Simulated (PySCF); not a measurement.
# C₄H₇FGeN₂: a tour of settings, part 2 of 2

PySCF 2.14.0. Atoms count from 0. The steps go on from the part before.

## 4. Excited states and response: mPW1PW91/def2-SVPD

Job settings and geometry (Å):

```
{"job": {"kind": "uv", "xc": "mPW1PW91", "basis": "def2-SVPD", "nstates": 1, "ntriplets": 0, "tda": true, "scf": {"guess": "sap"}, "grid": 4}, "charge": 0, "multiplicity": 1}
C     -2.540862     0.250876     0.593426
C     -1.149688    -0.010019     0.131720
C      0.045671     0.470589     0.618213
N      1.048840    -0.040145    -0.126470
Ge     2.881616     0.085620    -0.237931
N      0.564886    -0.838726    -1.092154
C     -0.739160    -0.822347    -0.940809
F     -1.539074    -1.526561    -1.738872
H     -3.214458    -0.493757     0.176609
H     -2.872872     1.236232     0.266329
H     -2.596734     0.216573     1.679652
H      0.251126     1.131868     1.437878
H      3.363619    -1.318556    -0.291143
H      3.313901     0.824258     0.988977
H      3.178776     0.842086    -1.487338
```

With the program's defaults for keys left out, this is: TDA mPW1PW91/def2-SVPD, vertical, gas phase, core orbitals frozen in the response.

Log:

```text
final grid: 339168 points
cycle   1  E = -2356.8064281502  dE =  7.907e+01  |g| = 1.050e+01  |ddm| = 5.431e+02
cycle   2  E = -2053.6508726228  dE =  3.032e+02  |g| = 2.248e+01  |ddm| = 7.154e+02
cycle   3  E = -2392.9394737907  dE = -3.393e+02  |g| = 1.200e+01  |ddm| = 5.176e+02
cycle   4  E = -2313.6313224086  dE =  7.931e+01  |g| = 1.337e+01  |ddm| = 5.812e+01
cycle   5  E = -2436.3095638562  dE = -1.227e+02  |g| = 5.144e+00  |ddm| = 6.766e+01
cycle   6  E = -2440.8899256898  dE = -4.580e+00  |g| = 2.917e+00  |ddm| = 2.179e+01
cycle   7  E = -2441.1889421289  dE = -2.990e-01  |g| = 2.425e+00  |ddm| = 8.811e+00
cycle   8  E = -2442.4760787391  dE = -1.287e+00  |g| = 5.693e-01  |ddm| = 3.757e+00
cycle   9  E = -2442.5107710810  dE = -3.469e-02  |g| = 3.168e-01  |ddm| = 1.403e+00
cycle  10  E = -2442.5327659237  dE = -2.199e-02  |g| = 1.152e-01  |ddm| = 6.558e-01
cycle  11  E = -2442.5340630369  dE = -1.297e-03  |g| = 6.347e-02  |ddm| = 2.752e-01
cycle  12  E = -2442.5348103682  dE = -7.473e-04  |g| = 2.146e-02  |ddm| = 1.720e-01
cycle  13  E = -2442.5349028696  dE = -9.250e-05  |g| = 7.353e-03  |ddm| = 4.465e-02
cycle  14  E = -2442.5349155883  dE = -1.272e-05  |g| = 1.698e-03  |ddm| = 1.407e-02
cycle  15  E = -2442.5349162206  dE = -6.323e-07  |g| = 4.275e-04  |ddm| = 3.330e-03
cycle  16  E = -2442.5349162550  dE = -3.442e-08  |g| = 2.091e-04  |ddm| = 1.273e-03
cycle  17  E = -2442.5349162640  dE = -8.960e-09  |g| = 4.230e-05  |ddm| = 4.520e-04
cycle  18  E = -2442.5349162643  dE = -3.256e-10  |g| = 2.680e-05  |ddm| = 1.028e-04
converged SCF energy = -2442.5349162643

Static polarisability (au): isotropic 87.990, principal 63.791 85.729 114.450

Singlet excitations
state   eV       nm        f      main configurations
  1   6.0808    203.9   0.00123   H->L 0.81, H->L+1 0.17
```

It took 96 s on 1 thread of Intel Xeon Platinum 8488C, shared host; peak memory 0.91 GiB.

Key values: HOMO -7.03 eV, LUMO 0.08 eV; lowest singlet 6.08 eV.

## 5. Shielding tensors: PBE0/def2-SVPD

Same as in step 4 but for these lines:

```diff
@@ -1,2 +1,2 @@
-{"job": {"kind": "uv", "xc": "mPW1PW91", "basis": "def2-SVPD", "nstates": 1, "ntriplets": 0, "tda": true, "scf": {"guess": "sap"}, "grid": 4}, "charge": 0, "multiplicity": 1}
+{"job": {"kind": "nmr", "xc": "PBE0", "basis": "def2-SVPD", "pop": false, "scf": {"conv": 1e-06}, "grid": 3}, "charge": 0, "multiplicity": 1}
 C     -2.540862     0.250876     0.593426
```

Method: GIAO PBE0/def2-SVPD NMR shielding, non-relativistic, gas phase.

Log:

```text
final grid: 187840 points
cycle   1  E = -2441.7291394715  dE =  7.827e-01  |g| = 5.988e-01  |ddm| = 6.699e+00
cycle   2  E = -2441.7054743580  dE =  2.367e-02  |g| = 7.232e-01  |ddm| = 2.005e+00
cycle   3  E = -2441.7889146879  dE = -8.344e-02  |g| = 8.810e-02  |ddm| = 1.030e+00
cycle   4  E = -2441.7900052588  dE = -1.091e-03  |g| = 4.679e-02  |ddm| = 1.890e-01
cycle   5  E = -2441.7904142416  dE = -4.090e-04  |g| = 1.231e-02  |ddm| = 8.728e-02
cycle   6  E = -2441.7904452843  dE = -3.104e-05  |g| = 4.434e-03  |ddm| = 2.777e-02
cycle   7  E = -2441.7904488826  dE = -3.598e-06  |g| = 1.082e-03  |ddm| = 8.816e-03
cycle   8  E = -2441.7904491398  dE = -2.572e-07  |g| = 3.369e-04  |ddm| = 2.768e-03
converged SCF energy = -2441.7904491398

GIAO shielding tensors (ppm)
atom      isotropic    diamagn.    paramagn.     s11        s22        s33       span
  0 C      188.951     264.739     -75.787    178.762    189.878    198.214     19.451
  1 C       91.512     285.469    -193.958     36.990     72.523    165.023    128.032
  2 C       66.103     250.181    -184.078     -4.806     66.127    136.988    141.795
  3 N       88.389     318.228    -229.839     -4.029     88.570    180.625    184.654
  4 Ge    1626.821    2757.072   -1130.251   1569.693   1599.081   1711.688    141.995
  5 N      -20.064     293.008    -313.072   -210.954    -20.724    171.486    382.440
  6 C       30.717     257.422    -226.705    -38.459     61.142     69.467    107.926
  7 F      335.562     467.846    -132.283    244.492    344.218    417.977    173.485
  8 H       29.619      22.587       7.032     24.207     29.388     35.262     11.055
  9 H       29.891      26.084       3.807     25.418     27.383     36.871     11.452
 10 H       29.823      25.553       4.270     24.576     28.565     36.327     11.751
 11 H       24.874      34.940     -10.066     21.531     24.480     28.611      7.081
 12 H       26.568      31.920      -5.351     19.483     22.436     37.786     18.303
 13 H       26.770      32.101      -5.331     19.510     22.973     37.828     18.318
 14 H       26.623      31.812      -5.189     19.917     22.080     37.871     17.954
```

Run time: 47 s. Hardware: 1 thread of Intel Xeon Platinum 8488C, shared host; peak memory 0.91 GiB.

This run: δ C6 163.4, C2 128.0, C1 102.6, C0 5.2, H11 7.00, H12 5.22 ppm (means over like atoms).

## 6. Nuclear shieldings: BLYP/pcSseg-1

Same as in step 5 but for these lines:

```diff
@@ -1,2 +1,2 @@
-{"job": {"kind": "nmr", "xc": "PBE0", "basis": "def2-SVPD", "pop": false, "scf": {"conv": 1e-06}, "grid": 3}, "charge": 0, "multiplicity": 1}
+{"job": {"kind": "nmr", "xc": "BLYP", "basis": "pcSseg-1", "pop": false}, "charge": 0, "multiplicity": 1}
 C     -2.540862     0.250876     0.593426
```

With the program's defaults for keys left out, this is: GIAO BLYP/pcSseg-1 NMR shielding, non-relativistic, gas phase.

Log:

```text
coarse grid: 60984 points
cycle   1  E = -2442.5116014257  dE =  5.904e-01  |g| = 1.273e+00  |ddm| = 3.929e+00
cycle   2  E = -2442.3114718805  dE =  2.001e-01  |g| = 1.671e+00  |ddm| = 1.884e+00
cycle   3  E = -2442.6550264166  dE = -3.436e-01  |g| = 2.482e-01  |ddm| = 1.327e+00
cycle   4  E = -2442.6638399311  dE = -8.814e-03  |g| = 1.408e-01  |ddm| = 2.791e-01
cycle   5  E = -2442.6672904111  dE = -3.450e-03  |g| = 4.943e-02  |ddm| = 1.419e-01
cycle   6  E = -2442.6677947275  dE = -5.043e-04  |g| = 1.164e-02  |ddm| = 4.524e-02
cycle   7  E = -2442.6678219218  dE = -2.719e-05  |g| = 3.631e-03  |ddm| = 1.462e-02
cycle   8  E = -2442.6678245764  dE = -2.655e-06  |g| = 1.695e-03  |ddm| = 4.519e-03
final grid: 129064 points
cycle   9  E = -2442.6677690524  dE =  4.413e-06  |g| = 4.720e-03  |ddm| = 6.124e-03
cycle  10  E = -2442.6677303717  dE =  3.868e-05  |g| = 1.377e-02  |ddm| = 1.627e-02
cycle  11  E = -2442.6677741030  dE = -4.373e-05  |g| = 5.498e-04  |ddm| = 1.219e-02
cycle  12  E = -2442.6677741692  dE = -6.612e-08  |g| = 1.169e-04  |ddm| = 5.333e-04
cycle  13  E = -2442.6677741720  dE = -2.865e-09  |g| = 3.860e-05  |ddm| = 1.230e-04
cycle  14  E = -2442.6677741723  dE = -3.001e-10  |g| = 6.561e-06  |ddm| = 3.544e-05
converged SCF energy = -2442.6677741723

GIAO shielding tensors (ppm)
atom      isotropic    diamagn.    paramagn.     s11        s22        s33       span
  0 C      169.646     243.200     -73.554    156.063    169.854    183.021     26.958
  1 C       71.028     267.528    -196.500     14.154     52.122    146.808    132.654
  2 C       43.376     251.009    -207.633    -28.506     45.111    113.523    142.029
  3 N       58.707     332.524    -273.817    -35.322     67.177    144.265    179.587
  4 Ge    1408.287    2754.793   -1346.506   1312.353   1355.974   1556.534    244.181
  5 N      -54.642     330.908    -385.550   -246.261    -58.025    140.361    386.622
  6 C        2.373     251.886    -249.513    -64.145     29.604     41.661    105.805
  7 F      301.118     473.328    -172.209    196.184    309.992    397.179    200.995
  8 H       29.593      27.960       1.632     24.579     29.420     34.780     10.201
  9 H       29.633      27.794       1.839     25.069     27.368     36.463     11.393
 10 H       29.624      28.356       1.268     24.457     28.565     35.851     11.394
 11 H       24.854      34.852      -9.998     21.598     24.453     28.510      6.912
 12 H       26.716      28.852      -2.136     19.670     22.731     37.748     18.078
 13 H       26.911      29.182      -2.271     19.750     23.218     37.765     18.014
 14 H       26.750      28.859      -2.109     20.054     22.372     37.825     17.771
```

Wall time 39 s (1 thread of Intel Xeon Platinum 8488C, shared host); peak memory 0.78 GiB.

This run: δ C6 175.7, C2 134.7, C1 107.0, C0 8.4, H11 6.95, H12 5.01 ppm (means over like atoms).

## 7. Run by run: NMR shifts

Shifts (ppm) of some atoms, chosen among heavy atoms and hydrogens apart, means over like atoms, with basis size and wall time:

| run | C6 | C2 | H11 | H12 | N5 | N3 | F7 | functions | time |
| --- | --- | --- | --- | --- | --- | --- | --- | --- | --- |
| PBE0/pcSseg-1 | 175.3 | 138.5 | 7.20 | 4.97 | 317.3 | 198.7 | -145.7 | 195 | 34 s |
| PBE0/def2-SVPD | 163.4 | 128.0 | 7.00 | 5.22 | 289.3 | 180.8 | -137.0 | 237 | 47 s |
| BLYP/pcSseg-1 | 175.7 | 134.7 | 6.95 | 5.01 | 319.7 | 206.4 | -162.6 | 195 | 39 s |

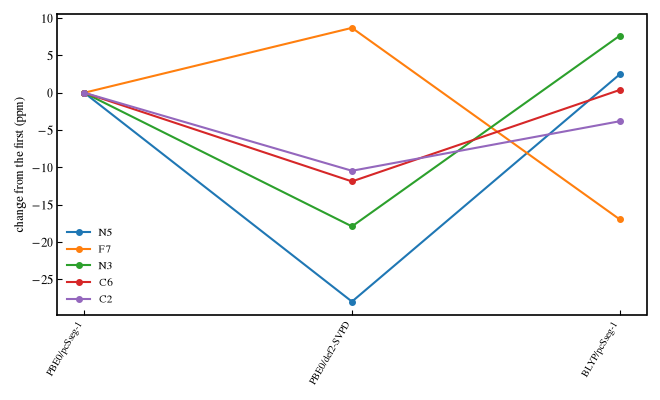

How five of the tabulated atoms move from run to run.

## 8. Side by side: electronic excitations

Excitations and ground-state properties, with basis size and wall time:

| run | lowest singlet (eV) | brightest (eV) | f | gap (eV) | α (Å³) | μ (D) | functions | time |
| --- | --- | --- | --- | --- | --- | --- | --- | --- |
| PBE0/def2-SVPD | 6.04 | 6.24 | 0.161 | 7.08 | 13.10 | 3.51 | 237 | 47 s |
| mPW1PW91/def2-SVPD | 6.08 | 6.08 | 0.001 | 7.11 | 13.04 | 3.53 | 237 | 96 s |

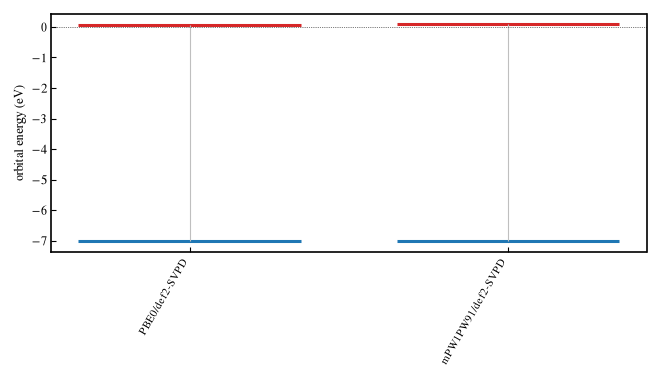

HOMO (blue) and LUMO (red) run by run.

## 9. What came out

What follows sums up all 2 parts.

| quantity | value |
| --- | --- |
| 13C shifts against TMS (PBE0/pcSseg-1) | 175.3, 138.5, 106.6, 8.0 ppm |
| 1H shifts against TMS (PBE0/pcSseg-1, means over atoms taken as alike) | 7.20, 4.97, 2.20 ppm |
| 15N shifts against NH3 (PBE0/pcSseg-1) | 317.3, 198.7 ppm |
| 73Ge shifts against GeMe4 (PBE0/pcSseg-1) | -142 ppm |
| 19F shifts against CFCl3 (PBE0/pcSseg-1) | -145.7 ppm |
| lowest singlet (PBE0/def2-SVPD) | 6.04 eV (205 nm), f = 0.003 |
| brightest single state of those computed | state 2, 6.24 eV, f = 0.161 |
| lowest triplet | 4.59 eV |
| range of the shift of N5 | 289.3 to 319.7 ppm |
| range of the lowest singlet | 6.04 to 6.08 eV |

What this shows: Single values in the summary come from the first sound run of each kind (PBE0/pcSseg-1; PBE0/def2-SVPD), which need not be the best level. At PBE0/pcSseg-1: Shielding is most anisotropic at N5 (span 407 ppm, paramagnetic term -379 ppm). NICS(1)zz of -27 ppm above the planar ring from C1 marks a diatropic (aromatic) ring current. The first singlet state (HOMO→LUMO 0.93) lies at 6.04 eV and is weak; of the 6 states computed, the strongest absorption comes from state 2 at 6.24 eV. The lowest triplet lies 1.45 eV below the lowest singlet (triplets in Tamm-Dancoff, singlets in full TDDFT). The lowest singlet moves an electron between orbitals on different atoms, a charge-transfer state, which PBE0 without long-range exact exchange places too low; its energy and rank are unsure. Among the atoms with a shift in every run: Across the 3 runs the shift of N5 moves most, between 289.3 (PBE0/def2-SVPD) and 319.7 ppm (BLYP/pcSseg-1). The lowest singlet runs from 6.04 eV (PBE0/def2-SVPD) to 6.08 eV (mPW1PW91/def2-SVPD), while the orbital gap spans 7.08 to 7.11 eV. Some runs use the Tamm-Dancoff approximation and others full TDDFT, which shifts states apart from functional and basis. The lowest state need not be the same one in every run. The runs solved for a few states only, so the brightest column depends on that window. Spin-orbit coupling is left out, which matters for shieldings and couplings at and beside the heavy atoms.
